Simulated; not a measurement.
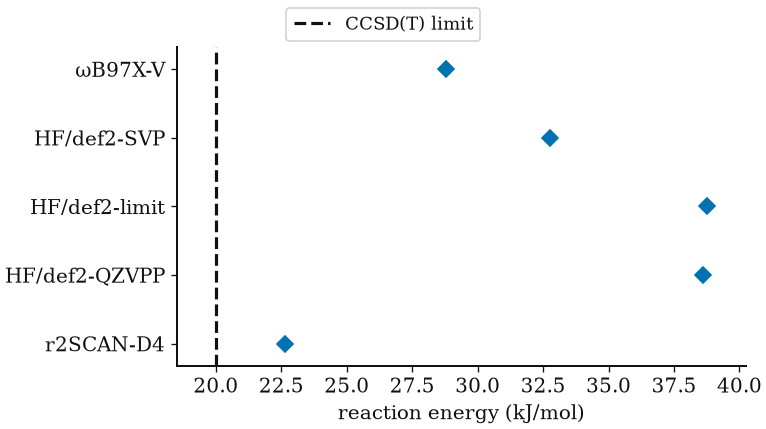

Electronic reaction energy of CH₃FOSn (C[O][Sn][F]) [singlet] + C₂H₇N (CNC) → C₂H₆FNSn (C[N](C)[Sn][F]) [singlet] + CH₄O (CO) (SMILES in brackets) at several levels (functionals in def2-TZVPP unless a basis is named), isolated molecules at PBE0-D4 triple-zeta geometries, minima by their frequencies, no zero-point or thermal terms. The line is frozen-core CCSD(T) at the basis limit (MP2 extrapolated from triple and quadruple zeta, plus CCSD(T) less MP2 in a smaller set). The distance of HF/def2-SVP to the limit includes basis error. Core potentials past Kr.

Which level comes closest to the line (CCSD(T) limit), and which misses most?

Closest r2SCAN-D4 (22.6 kJ/mol), against 20.0 kJ/mol; farthest HF/def2-limit (38.8 kJ/mol).

Give the values.

```
        level  kJ/mol  less CCSD(T) limit
      ωB97X-V    28.8                 8.8
  HF/def2-SVP    32.8                12.8
HF/def2-limit    38.8                18.7
HF/def2-QZVPP    38.6                18.6
    r2SCAN-D4    22.6                 2.6
CCSD(T) limit    20.0                 0.0
```

Caveats: outer-core shells are correlated without core-valence functions, which makes the correlated values less sure; spin-orbit coupling is left out, and with Sn it can shift these values; one conformer of each flexible molecule.
